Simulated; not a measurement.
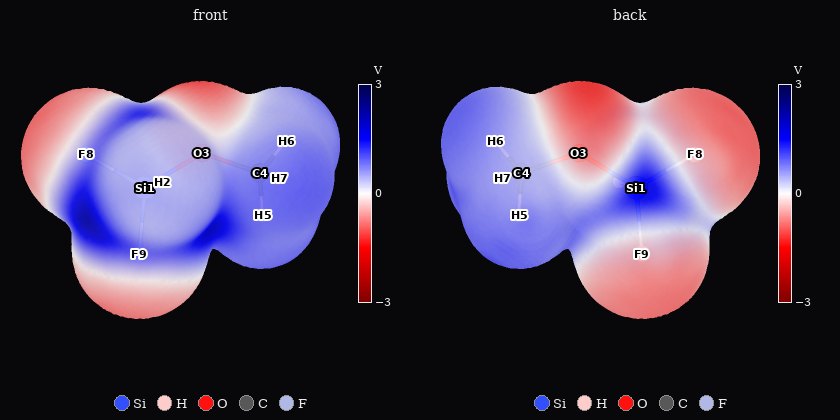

*CH4F2OSi. The molecular electrostatic potential painted on the density surface at 0.002 e/bohr³, seen from the front and from behind; the colour scale runs from red (negative) to blue (positive).*

Not at a stationary point (largest force 1.4 eV/Å).

The calculation used RKS PBE0/def2-SVP.

```yaml
atoms:
  - { symbol: Si, position_ang: [0.1363, -0.0018, 0.2210] }
  - { symbol: H, position_ang: [0.3033, 0.0062, 1.6556] }
  - { symbol: O, position_ang: [1.7419, -0.0746, -0.0984] }
  - { symbol: C, position_ang: [2.6011, -1.1686, 0.0503] }
  - { symbol: H, position_ang: [2.2165, -2.0594, -0.4764] }
  - { symbol: H, position_ang: [3.5856, -0.9129, -0.3695] }
  - { symbol: H, position_ang: [2.7374, -1.4304, 1.1173] }
  - { symbol: F, position_ang: [-0.4958, 1.3254, -0.4092] }
  - { symbol: F, position_ang: [-0.6977, -1.2471, -0.3579] }
```

### Which sites attract a positive test charge, and which a negative one?

A positive charge is drawn to the negative regions and a negative charge to the positive ones. The most negative region (about −1.1 V, or −25 kcal/mol for a unit charge) lies over O3, the most positive (about +1.9 V, or +44 kcal/mol for a unit charge) over Si1. O3 is a likely acceptor of a hydrogen bond.

Run time: the PBE0/def2-SVP relaxation behind this (9 atoms in its input) took 15 s (wall time) on 2 threads of AMD EPYC 7R43 (Zen 3), with a peak memory of 0.2 GiB. Launch command: `dft run input.yaml --threads 2 --pin off --max-ram 3072MiB --backend cpu --events-out ev --progress --plain --runs-dir out`. The host was shared with other jobs. The program was a development build.
